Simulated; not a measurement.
# The potential step between two gates: 1T-PbBrI under In2Se2, AB

Two oppositely charged gates put a neutral stack in a displacement field D. The voltage between them is D/ε₀ times an electrical distance, shorter than the real one because the stack screens.

Set-up. Plane waves with PAW datasets (the program's set soft_2), PBE-D3(BJ); isolated slab, charged sheets 6 Å from the outer atoms behind model barriers, atoms held. Voltages count from the uncharged case.

| run | D/ε₀ (V/nm) | step in an electron's potential, upper less lower gate (eV) |
| --- | --- | --- |
| run 1 | 0.000 | 0.000 |
| run 2 | 0.543 | 0.613 |
| run 3 | 1.086 | 1.226 |
| run 4 | 2.171 | 2.450 |
| run 5 | 4.343 | ? |

Q: Estimate the withheld value from the rows shown.

A least-squares line through the 4 rows shown has slope 1.1285 and intercept 0.0002; no row lies more than 0.001 eV off it. The size of the slope, 1.128 nm, is the electrical distance; the sheets are 2.421 nm apart, and screening reaches beyond the outer atoms. At 4.343 it gives 1.1285 × 4.343 + 0.0002 = 4.901 eV, beyond the rows fitted. Rounding and scatter of the rows alone allow about ±0.003 eV there.

The run itself gives 4.894 eV: a miss of −0.007 eV, or 0.1 % of the value. Screening stays linear to within 1 % over this range.

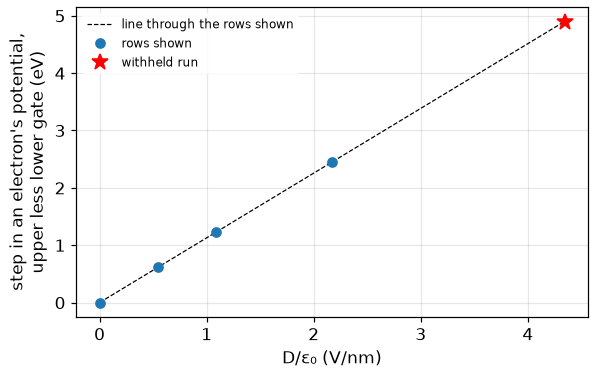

The fit and the withheld run.

**Limits.** The gates are model sheets, not atoms. Spin-orbit coupling is left out, which changes the bands of elements this heavy.

Measured cost of this study's runs, whether or not they are used above (PBE-D3(BJ), In2PbSe2IBr, 7 atoms, cutoff 420 eV), all on 4 threads of Arm Neoverse V1, shared host:

| run | k-mesh | runs | wall time |
| --- | --- | --- | --- |
| cell relaxation | 12×12×1 | 1 | 5.4 min |
| SCF, bands and DOS | 24×24×1 | 3 | 3.1 to 3.3 min each |
| SCF and bands | 24×24×1 | 2 | 3.1 to 3.2 min each |
